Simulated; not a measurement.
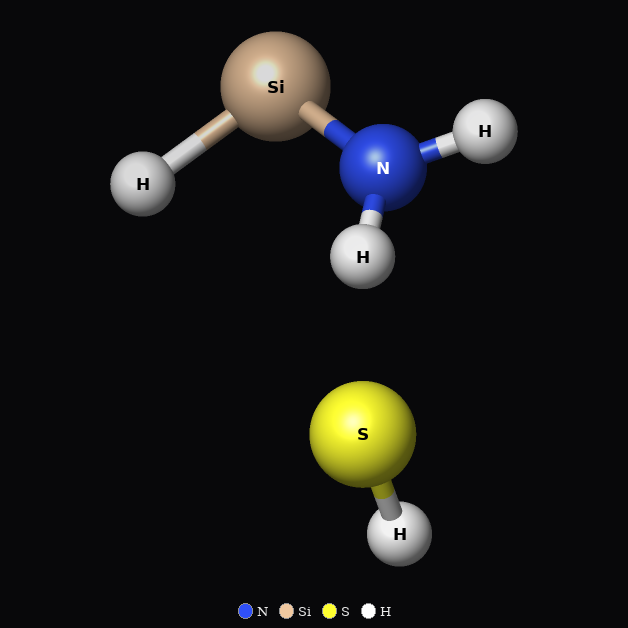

State: charge −1, singlet. Computed geometry: PBE0-D4/def2-TZVPD optimisation. No frequency run is at hand to confirm it as a minimum. Method: RHF-CCSD(T), frozen core/def2-TZVPPD.

What does the calculation give?

The species is H4NSSi(-).
- T1 diagnostic: 0.015

Cost: the CCSD(T)/def2-TZVPPD run behind this (7 atoms in its input) took 42 s of wall time on 2 threads of Arm Neoverse V2. The host was shared with other jobs. The program was a development build.
